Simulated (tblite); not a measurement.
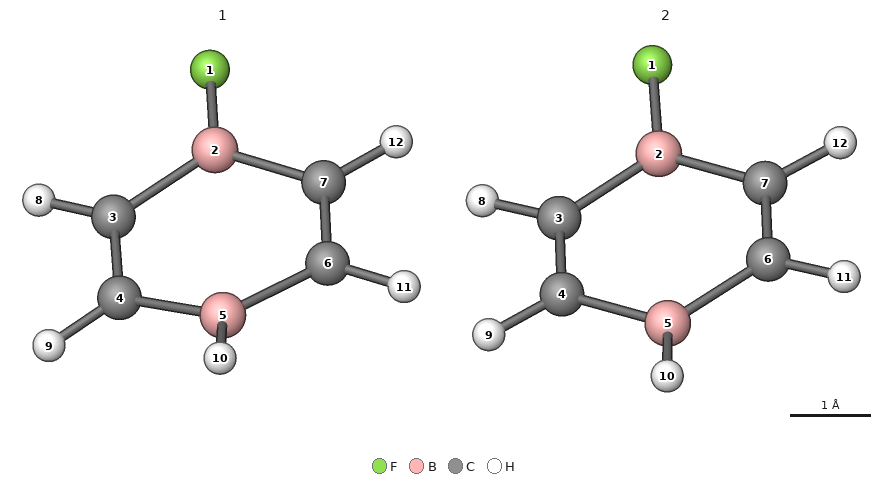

Two geometries of C4H5B2F, drawn at one scale. One is the start of a relaxation, the other its converged end. The picture is a ball-and-stick view, seen from a free direction.

Level of theory: tblite 0.8.0, GFN2-xTB geometry optimisation, gas phase. 

### Which geometry has the lower energy?

Structure 1 is the relaxed one. The energy falls by 0.305 eV in 62 geometry steps. The atom that moves furthest after the best rigid fit is H10 (0.24 Å). By element the largest moves are H 0.24 Å, F 0.16 Å, B 0.12 Å, C 0.07 Å. Some distances before and after: F1–B2 1.435 → 1.327 Å, C3–C4 1.314 → 1.346 Å, B5–H10 1.199 → 1.171 Å, C6–C7 1.332 → 1.345 Å. Among the angles between lasting bonds that change: C3–B2–C7 115.5° → 119.4°, B2–C3–C4 123.5° → 119.7°, C6–C7–H12 116.3° → 119.9°. Cost: 0.19 s on 1 thread of Arm Neoverse V2, with other jobs on the host.
